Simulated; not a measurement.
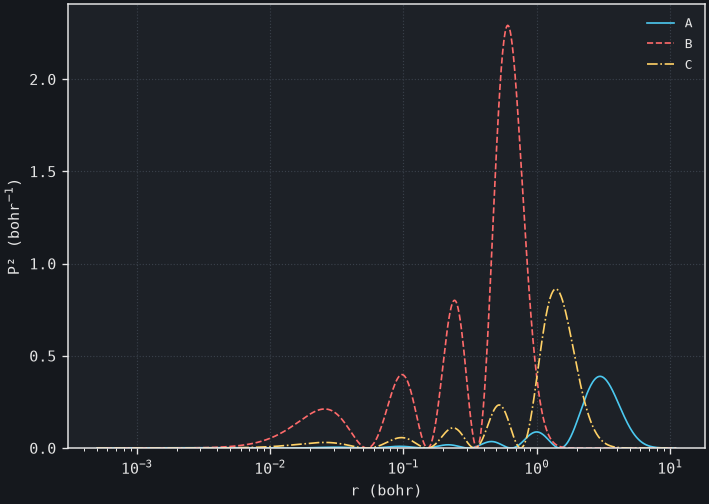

The Fm⁺ ion; electrons: [Rn] 5f12 7s1. Method: scalar-relativistic Kohn-Sham, LDA (Slater exchange, Perdew-Wang correlation), spin-unpolarised, spherical densities, finite nucleus; computed with the in-house radial solver.

The plot shows the radial probability densities P² of 7s, 6p and 5p.

**Which curve belongs to which orbital?**

A is 7s; B is 5p; C is 6p. 5p: outer maximum at 0.608 bohr, ⟨r⟩ = 0.643 bohr, 3 nodes, eigenvalue −289.0 eV; 6p: outer maximum at 1.40 bohr, ⟨r⟩ = 1.61 bohr, 4 nodes, eigenvalue −32.1 eV; 7s: outer maximum at 3.00 bohr, ⟨r⟩ = 3.45 bohr, 6 nodes, eigenvalue −9.86 eV.

Run time: the run behind this took 2.1 s of wall time on one thread (processor not recorded).
